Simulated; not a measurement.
# BeS (honeycomb bilayer): the gap up the ladder of methods

Aim: the gap of BeS (honeycomb bilayer) at several levels of theory on one structure, with the time that each takes.

Method: density functionals, hybrids and G0W0, plane waves, PAW.

## 1. The starting structure

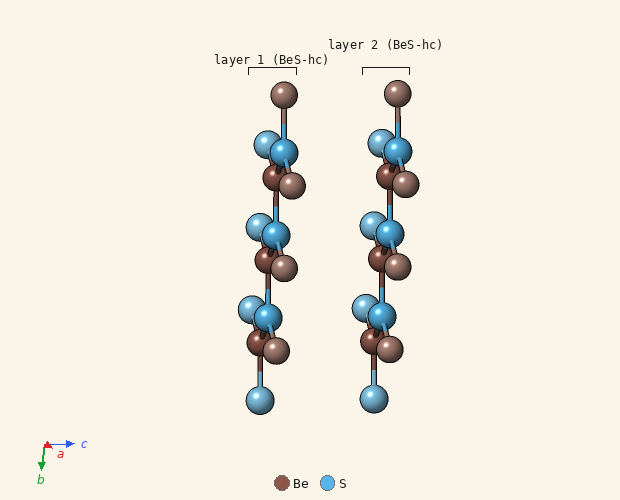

Start, viewed from the side, with the c axis across the page; beryllium brown, sulfur blue. 1×3×1 cells are drawn. Some periodic images of atoms are drawn too.

The cell holds 4 atoms: 2 Be and 2 S. Its edges and angles: a = 3.425 Å, b = 3.425 Å, c = 31.100 Å, α = 90.0°, β = 90.0°, γ = 120.0°. Regions: layer 1 (BeS-hc), 2 atoms (1 Be and 1 S); layer 2 (BeS-hc), 2 atoms (1 Be and 1 S). Vacuum lies along c.

The structure was relaxed with PBEsol-D3(BJ). The runs that relaxed it are not among those shown. The default PAW set here is soft_2. Its files were made with PBE. The Coulomb interaction is cut off across the vacuum.

## 2. PBEsol on the 6×6×1 mesh

Levels along a band path, at the cheap level, show where the edges lie and whether the meshes to come will hold them.

This step: DFT, PBEsol, plane waves, PAW.

Contents of input.yaml:

```yaml
crystal:
  lattice:
    - [3.4248334337, 0.0, 0.0]
    - [-1.7124167168, 2.9659927573, 0.0]
    - [0.0, 0.0, 31.1]
  atoms:
    - { symbol: Be, position: [0.3333333333, 0.6666666667, 0.436898419] }
    - { symbol: S, position: [0.6666666667, 0.3333333333, 0.4366749205] }
    - { symbol: Be, position: [0.3333333333, 0.6666666667, 0.563101581] }
    - { symbol: S, position: [0.6666666667, 0.3333333333, 0.5633250795] }
  periodic: [true, true, false]
kpoints:
  mp_grid: { grid: [6, 6, 1] }
  band_path:
    path:
      - [0, 0, 0]
      - [0.5, 0, 0]
      - [0.3333333333333, 0.3333333333333, 0]
      - [0, 0, 0]
    npoints: 10
hamiltonian:
  xc: pbesol
scf:
  occupations: { method: fermi_dirac, width: 0.02 }
  n_extra_bands: 5
output:
  eigenvalues: true
  write_density: true
  write_potential: true
  elf: true
  volumetric_format: npy
```

Started as:

```bash
$ dft run input.yaml --threads 4 --pin off --max-ram 17510MiB --backend cpu --events-out ev --progress --plain --runs-dir out
```

Numbers of over 12 decimals in the logs are rounded to 6 here.

Output:

```text
scf.n_extra_bands = 5 over 8 filled bands (N_el = 16.0): the run solves 13 bands
Engine: dft, aarch64-unknown-linux-gnu
Pseudopotentials: kind: paw
Pseudopotential: Be, paw, valence charge 2, recommended cutoff 420 eV (normal), Be.paw
Pseudopotential: S, paw, valence charge 6, recommended cutoff 420 eV (normal), S.paw
Functional definition: PBEsol
  exchange = pbesol_x
  correlation = pbesol_c
Crystal: 4 atoms, lattice volume = 315.915 Å³
Basis set: ecut = 420 eV, 6127 PW (Γ)
Bands: 13, of which v1, the nominal top of the filled ones, is band 8 counted from 1 (7 counted from 0)
Symmetry: 12 space group operations
Space group: P-6m2 (ITA 187), of the structure as read, at distance tolerance 6.8e-5 Å
k-points: 7 of 36 (time reversal used)
Non-local potential: Be, projectors of the file, l = 0: 2, l = 1: 2, l = 2: 1
Non-local potential: S, projectors of the file, l = 0: 2, l = 1: 2, l = 2: 2
PAW form: soft (Blöchl's): semilocal exchange-correlation on the pseudo side does not see the compensation charge
PAW frozen core: Be, regenerated for the run's functional, and the local potential with it (the file was generated under x = pbe(κ = 0.804, μ = 0.219515), c = pbe(β = 0.066725))
PAW frozen core: S, regenerated for the run's functional, and the local potential with it (the file was generated under x = pbe(κ = 0.804, μ = 0.219515), c = pbe(β = 0.066725))
PAW one-centre angular grid: Be, 110 points (default); XC on 64 Gauss nodes
PAW one-centre angular grid: S, 110 points (default); XC on 64 Gauss nodes
Initial density: superposition of atomic densities (neutral atoms: chi_scale 0, normalization atom), corrected by the library's trained network
Initial wavefunctions: pseudopotential atomic-orbital guess
Functional: x = pbesol(κ = 0.804, μ = 0.123457), c = pbesol(β = 0.046)
SCF iter   1: F=—  HF=-1953.734330 eV  |F-HF|=—  |Δ(HF+E_count)|=         —  Δρ=1.75e-3  dr2=3.05e-2  ethr=1.77e-3  ⟨swp⟩=17.4  Hψ=1138  notcnv=0
preconditioner: auto → none  [insulator: Δε(μ)=3.466 eV  Ē_g=10.623 eV  σ=0.020 eV  W_gap=1.00  n_scr=16 (ndim 8)  ℏωp=8.4 eV  f_vac=0.729  D(μ)=0.00/eV (n_scr^D=0)  ε∞_Penn≈1.6]
SCF iter   2: F=—  HF=-1953.727026 eV  |F-HF|=—  |Δ(HF+E_count)|=   7.30e-3  Δρ=8.45e-4  dr2=8.33e-3  ethr=1.90e-4  ⟨swp⟩=4.3  Hψ=264  notcnv=0  defer=8
SCF iter   3: F=—  HF=-1953.725764 eV  |F-HF|=—  |Δ(HF+E_count)|=   1.26e-3  Δρ=4.18e-4  dr2=1.81e-3  ethr=5.21e-5  ⟨swp⟩=3.9  Hψ=197  notcnv=0  defer=8
SCF iter   4: F=—  HF=-1953.725572 eV  |F-HF|=—  |Δ(HF+E_count)|=   1.92e-4  Δρ=1.95e-4  dr2=3.12e-4  ethr=1.13e-5  ⟨swp⟩=2.7  Hψ=138  notcnv=0  defer=7
SCF iter   5: F=—  HF=-1953.725644 eV  |F-HF|=—  |Δ(HF+E_count)|=   7.27e-5  Δρ=4.03e-5  dr2=7.89e-6  ethr=1.95e-6  ⟨swp⟩=2.6  Hψ=168  notcnv=0  defer=7
SCF iter   6: F=—  HF=-1953.725669 eV  |F-HF|=—  |Δ(HF+E_count)|=   2.49e-5  Δρ=1.14e-5  dr2=4.06e-7  ethr=4.93e-8  ⟨swp⟩=3.0  Hψ=177  notcnv=0  defer=7
SCF iter   7: F=-1953.725672 eV  HF=-1953.725672 eV  |F-HF|=3.14e-8  |Δ(HF+E_count)|=   3.21e-6  Δρ=1.25e-6  dr2=5.18e-9  ethr=6.25e-10  ⟨swp⟩=26.1  Hψ=640  notcnv=0
the search or the solves at the SCF's close seem to have found levels that the self-consistency loop had missed (the run counts 1). By its estimate they hold under 1e-12 electrons; where the run keeps them, the occupations were computed again with them
SCF 1 converged in 7 iterations: F = -1953.725672 eV  dr2 = 5.18e-9
[...]
NSCF: frozen V_eff on 31 k-points
WARN: The output density's exchange-correlation potential varies sharply where the density is thin. Do not read a vacuum level from v_tot or v_xc, or from such a field of the output density. On a cell that repeats whose density bears no net charge and no dipole along the vacuum's axis use v_es (v_loc + v_h of the components); under efield.dipole_correction with no amplitude use v_es + v_field, which holds any externa [...]
SCF converged after 7 iterations
Free energy (F): -1953.725672 eV
Harris-Foulkes:  -1953.725672 eV  (|F-HF|=3.14e-8)
Internal energy: -1953.725672 eV  (E = F + TS)
E sigma→0 (E₀):  -1953.725672 eV
Fermi energy:    -4.455613 eV
--- Per-component energies (eV) ---
  E_band       = -175.132732
  E_kinetic    = 254.556640
  E_local      = -12767.660855  (includes V_loc(G=0)·N_el)
  E_nonlocal   = 66.546507
  E_hartree    = 6249.700778
  E_xc         = -230.526373
  E_vxc        = -215.012665  (∫ρ·V_xc dr)
  E_paw        = -1283.185902  (= ΣΔE_a)
  E_vpaw       = -12.965395  (= ΣTr[D̂ρ^β])
  E_aug_tail   = 0.000002  (compensation charges beyond the density's cutoff)
  E_ewald      = 5756.700570
  E_core_change = 0.142961  (= ΣΔE_core)
  E_smearing   = -0.000000  (= −TS)
  E_closure    = -0.000000  (closes the sum)
  Σ components = -1953.725672   (vs F -1953.725672, Δ=0.00e0)
--- Band table (eV; the first three rows and the last of 7) ---
  k-point 0: bands = [... 4 lower, -7.0347, -7.0347, -6.9948, -6.9948, -1.6320 (-1.6320°), -0.7055 (-0.7067°), 0.0110, 0.0110, ... 1 higher]
  k-point 1: bands = [... 4 lower, -8.2321, -7.8905, -7.5002, -7.4549, -1.1265 (-1.1265°), -0.4967 (-0.4968°), -0.1967 (-0.1973°), -0.0003, ... 1 higher]
  k-point 2: bands = [... 4 lower, -8.2109, -8.1596, -7.8274, -7.0802, -1.4733, -1.0664, -0.8155, -0.3916, ... 1 higher]
  k-point 6: bands = [... 4 lower, -10.2957, -10.1557, -6.7917, -6.2064, -2.5199, -1.4199, 0.8012, 2.1881, ... 1 higher]
  ° read free of the cell's end (the report's vacuum.weakly_bound_levels)
```

Wall time 3 s (4 threads of Arm Neoverse V1, shared host); peak memory 0.46 GiB.

This step gave:

```yaml
filled_bands: 8
gap: 3.510 eV
valence_top_at: K
conduction_bottom_at: M
least_direct_gap: 3.687 eV
cell_height: 31.1 Å
thickness_between_outer_atoms: 3.939 Å
ionisation_potential_top_face: 6.206 eV
electron_affinity_top_face: 2.697 eV
```

The gap is indirect, with the least direct gap 0.18 eV higher.

## 3. PBEsol+SOC on the 6×6×1 mesh

The many-body steps leave out spin-orbit coupling, so its effect is taken from a two-component run, with twice the bands.

This step: DFT, PBEsol with spin-orbit coupling, plane waves, PAW.

input.yaml, the sections that differ from step 2:

```yaml
kpoints:
  mp_grid: { grid: [6, 6, 1] }
  band_path:
    path: [[0.0, 0.0, 0.0], [0.5, 0.0, 0.0], [0.3333333333, 0.3333333333, 0.0]]
    npoints: 1
scf:
  occupations: { method: fixed }
  n_extra_bands: 10
magnetization:
  noncollinear: true
  spin_orbit: true
# crystal, hamiltonian, output: as in step 2
```

Output:

```text
[...]
non-collinear run that drives no moment, with spin-orbit: no starting moment large enough to seed its density (crystal.atoms[].spin), no starting occupations that ask for one, no magnetisation constraint and no magnetic field, so the semilocal B_xc is pinned to zero
Crystal: 4 atoms, lattice volume = 315.915 Å³
Basis set: ecut = 420 eV, 6127 PW (Γ)
Bands: 26, of which v1, the nominal top of the filled ones, is band 16 counted from 1 (15 counted from 0)
Symmetry: 12 space group operations + 12 with time reversal
[...]
k-points: 7 of 36 (time reversal used)
Projection manifold: j_resolved (fully-relativistic pseudo-atomic orbitals)
[...]
site 1: m = (+0.0000, +0.0000, +0.0000) μB, |m| = 0.0000 μB  (R = 0.82 Å)
  site 2: m = (+0.0000, +0.0000, +0.0000) μB, |m| = 0.0000 μB  (R = 0.82 Å)
  site 3: m = (+0.0000, +0.0000, +0.0000) μB, |m| = 0.0000 μB  (R = 0.82 Å)
Free energy (F): -1953.736764 eV
[...]
Internal energy: -1953.736764 eV  (E = F + TS)
E sigma→0 (E₀):  -1953.736764 eV
Fermi energy:    -6.206413 eV
[...]
--- Band table (eV; the first three rows and the last of 7) ---
  k-point 0: bands = [... 12 lower, -7.0063, -7.0063, -6.9662, -6.9662, -1.6323 (-1.6323°), -1.6323 (-1.6323°), -0.7067 (-0.7080°), -0.7067 (-0.7080°), ... 6 higher]
  k-point 1: bands = [... 12 lower, -7.4983, -7.4983, -7.4539, -7.4539, -1.1268 (-1.1268°), -1.1268 (-1.1268°), -0.4970 (-0.4971°), -0.4970 (-0.4971°), ... 6 higher]
  k-point 2: bands = [... 12 lower, -7.8261, -7.8261, -7.0798, -7.0798, -1.4735, -1.4735, -1.0664, -1.0664, ... 6 higher]
  k-point 6: bands = [... 12 lower, -6.7916, -6.7916, -6.2064, -6.2064, -2.5203, -2.5198, -1.4203, -1.4197, ... 6 higher]
  ° read free of the cell's end (the report's vacuum.weakly_bound_levels)
[key lines of the parts left out:]
SCF converged after 8 iterations
Magnetization: |M| = 0.0000 μB,  M = (+0.0000, +0.0000, +0.0000) μB
```

Elapsed: 11 s, on 4 threads; peak memory 1 GiB; 40 s of CPU time.

This step gave:

| Property | Result |
| --- | --- |
| gap | 3.510 eV |
| valence top at | K |
| conduction bottom at | M |
| least direct gap | 3.686 eV |
| cell height | 31.1 Å |
| thickness between outer atoms | 3.939 Å |
| ionisation potential (top face) | 6.206 eV |
| electron affinity (top face) | 2.697 eV |

The gap is that of PBEsol.

## 4. HSE06 on the 6×6×1 mesh

The screened hybrid is the usual rung above semilocal functionals: a quarter of exact exchange, cut off beyond a few ångström.

This step: DFT, HSE06, plane waves, PAW.

Changes to input.yaml since step 3:

```diff
@@ -17,14 +17,7 @@
 hamiltonian:
-  xc: pbesol
+  xc: hse06
 scf:
   occupations: { method: fixed }
-  n_extra_bands: 10
-magnetization:
-  noncollinear: true
-  spin_orbit: true
+  n_extra_bands: 5
 output:
   eigenvalues: true
-  write_density: true
-  write_potential: true
-  elf: true
-  volumetric_format: npy
```

Output:

```text
[...]
davidson cushion auto → on  (no smearing: the cushion is to keep the highest requested band from converging to the state above it; pin scf.eigensolver.cushion to override)
Crystal: 4 atoms, lattice volume = 315.915 Å³
Basis set: ecut = 420 eV, 6127 PW (Γ)
Bands: 13, of which v1, the nominal top of the filled ones, is band 8 counted from 1 (7 counted from 0)
Symmetry: 12 space group operations
[...]
k-points: 7 of 36 (time reversal used)
[...]
k-point 0: bands = [... 4 lower, -7.7325, -7.7325, -7.6894, -7.6894, -1.2487, -0.5265, 0.1900, 0.5509, ... 1 higher]
  k-point 1: bands = [... 4 lower, -9.0114, -8.6467, -8.2252, -8.1767, -0.7049, -0.1166, 0.2788, 0.4263, ... 1 higher]
  k-point 2: bands = [... 4 lower, -8.9954, -8.9406, -8.5486, -7.7657, -0.9085, -0.4566, -0.1881, 0.2060, ... 1 higher]
  k-point 6: bands = [... 4 lower, -11.3180, -11.1746, -7.4763, -6.8493, -1.9622, -0.7984, 1.3540, 2.7231, ... 1 higher]
  the weakly bound empty levels are not read free of the cell's end (exact_exchange)
[key lines of the parts left out:]
Free energy (F): -1994.615970 eV
Fermi energy:    -6.849262 eV
```

Wall time 39 s (4 threads); peak memory 1.4 GiB.

This step gave:

* gap: 4.663 eV
* valence top at: K
* conduction bottom at: M
* least direct gap: 4.887 eV
* ionisation potential (top face): 6.849 eV
* electron affinity (top face): 2.186 eV

The gap stands +1.15 eV against PBEsol.

## 5. G0W0@PBEsol, 6×6×1 mesh, 465 empty bands, screening to 75 eV

Now the one-shot GW correction: screening in the RPA, then the self-energy of the levels asked for.

This step: G0W0 on PBEsol, plane waves, PAW.

Changes to input.yaml since step 4:

```diff
@@ -13,11 +13,12 @@
   mp_grid: { grid: [6, 6, 1] }
-  band_path:
-    path: [[0.0, 0.0, 0.0], [0.5, 0.0, 0.0], [0.3333333333, 0.3333333333, 0.0]]
-    npoints: 1
 hamiltonian:
-  xc: hse06
+  xc: pbesol
 scf:
   occupations: { method: fixed }
-  n_extra_bands: 5
-output:
-  eigenvalues: true
+  convergence: { dr2_threshold: 1.0e-10 }
+gw:
+  n_empty_bands: 465
+  ecut_chi: 75.0
+  qp_bands: [v2, c2]
+  qp_kpoints: band_edges
+  screening: { model: contour_deformation }
```

Output:

```text
[...]
Crystal: 4 atoms, lattice volume = 315.915 Å³
Basis set: ecut = 420 eV, 6127 PW (Γ)
Bands: 12, of which v1, the nominal top of the filled ones, is band 8 counted from 1 (7 counted from 0)
Symmetry: 12 space group operations
[...]
k-points: 7 of 36 (time reversal used)
[...]
3    10     -1.5269    -4.2630    -3.5291    -8.8658  0.8053    -0.4353    -0.4533  root *
[...]
6     7     -6.7918   -17.1815     2.0013   -13.8684  0.7714    -8.1345    -8.1035  root
     6     8     -6.2065   -17.6643     1.8419   -14.5902  0.7762    -7.4623    -7.4388  root
     6     9     -2.5200    -3.9430    -3.4370    -8.3490  0.8091    -1.5381    -1.5510  root
     6    10     -1.4200    -4.0739    -3.7420    -8.9062  0.7981    -0.3096    -0.3298  root
[key lines of the parts left out:]
SCF converged after 9 iterations
Free energy (F): -1953.725672 eV
Fermi energy:    -6.206501 eV
```

Run time: 3.8 min. Hardware: 4 threads; peak memory 4.4 GiB; 15 min of CPU time.

This step gave:

```
bands summed                                 : 473
plane waves in the screening matrix          : 505
G0W0 gap on the mesh                         : 5.672 eV
k of the valence top                         : 0.3333, 0.3333, 0
k of the conduction bottom                   : 0, -0.5, 0
starting gap on the mesh                     : 3.510 eV
least direct G0W0 gap on the computed points : 5.888 eV
```

The gap on the mesh goes from 3.51 eV to 5.67 eV, a correction of +2.16 eV. Between the two edge states, bare exchange in place of the xc potential would open the gap by 7.23 eV, and correlation takes back 5.06 eV.

## 6. All levels together

Times are wall times on 4 threads of Arm Neoverse V1, shared host, good to a factor of about two. G0W0 rows are gaps on the mesh, lowered by the amount that the mesh misses the start's edges, a rough step that assumes the same correction there, and left as they are where G0W0 moved an edge. Each GW time includes its own self-consistent start, and the row with a band path holds that path's cost.

| level | mesh | empty bands, cutoff | gap (eV) | least direct gap (eV) | time |
| --- | --- | --- | --- | --- | --- |
| PBEsol | 6×6×1 | - | 3.51 | 3.69 | 3 s |
| PBEsol+SOC | 6×6×1 | - | 3.51 | 3.69 | 11 s |
| HSE06 | 6×6×1 | - | 4.66 | 4.89 | 39 s |
| G0W0@PBEsol | 6×6×1 | 465, 75 eV | 5.67 | - | 3.8 min |

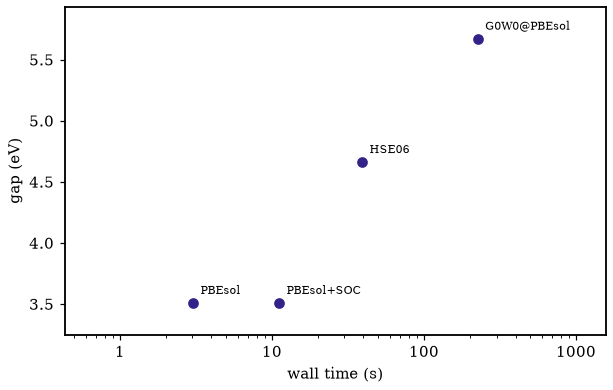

Gap against wall time for each level.

## 7. What came out

| Item | Value |
| --- | --- |
| PBEsol | 3.51 eV |
| PBEsol+SOC | 3.51 eV |
| HSE06 | 4.66 eV |
| G0W0@PBEsol | 5.67 eV (473 bands) |
| how G0W0 is read | gap on the mesh, lowered by the amount that the mesh misses the start's edges, a rough step that assumes the same correction there |
| known limits | not at the basis limit; coarse mesh for a sheet |

**Reading.** No functional comes within 0.25 eV of G0W0@PBEsol. Of the functionals, HSE06 lies nearest G0W0@PBEsol (−1.01 eV), at 0.17 times its time. Spin-orbit coupling changes the PBEsol gap by −0.0002 eV; only rows marked SOC hold it. Bands and cutoff are finite, so the gap is not at the basis limit. The miss can reach some tenths of an eV and take either sign; the mesh is an error of its own. The mesh in the plane is coarse for a sheet; gap and any exciton binding can still move on denser ones.

[Paths, hosts, dates, memory and timing lines, banners, echoed tables and standing remarks are left out of the program output.]

[Logs are printed without paths, hosts, clocks, repeated set-up lines and the standing remarks that a program may print on its own settings, such as how far it seeks lower states.]

[Runs of the session that timed out or met a known fault of the program may be left out.]

[Cells called generated may have been cut or substituted from an entry of the Crystallography Open Database or the Materials Project.]

[Hosts, paths, dates, database ids (printed as entryN), source tags and the programs' standing remarks are cut or masked in the printed files.]
